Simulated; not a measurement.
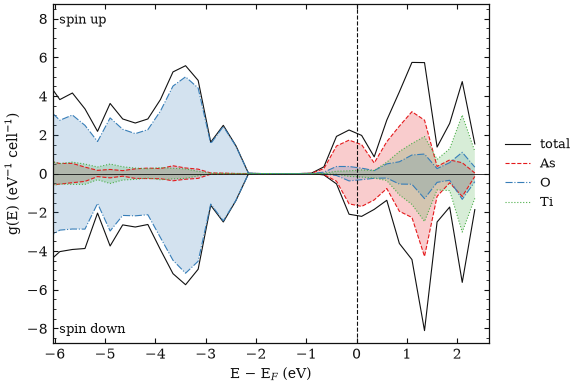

Density of states. Energies are counted from the Fermi level. The partial curves are projected on Löwdin-orthogonalised atomic shells. Spin-down states are drawn negative.

Structure: TiAsO3, space group P4mm, 10 atoms in the cell.

Method: DFT with r2SCAN, PAW plane waves, spin-polarised, 5×5×5 k mesh, 500 eV cutoff, Fermi-Dirac smearing of 0.036 eV.

> What is the density of states at the Fermi level?

It is a metal. The density of states at the Fermi level is about 4.3 per eV and cell (mean within 0.25 eV), or 0.43 per atom.

> Is the cell magnetic? Give the net moment.

The two spin channels differ: the cell has a net moment of 0.4 μB, with spin up in the majority.

> What carries the states at the Fermi level?

By projected weight, the states within 0.3 eV of the Fermi level are As (75 %) and O (15 %).

> How spin-polarised are the states at the Fermi level?

At the Fermi level spin up gives about 2.1 and spin down about 2.2 states per eV, a polarisation (up − down)/(up + down) of about 0.0.

The structure was built from a prototype or by substitution, so it need not be a known phase. The atoms aren't at rest in this cell (largest force 1.2 eV/Å), so the relaxed material can differ. The cell is at 7 GPa in this functional.

Cost: the run behind this (10 atoms in its input) needed 8.6 min of wall time on 2 threads (processor not recorded). The program was a development build.
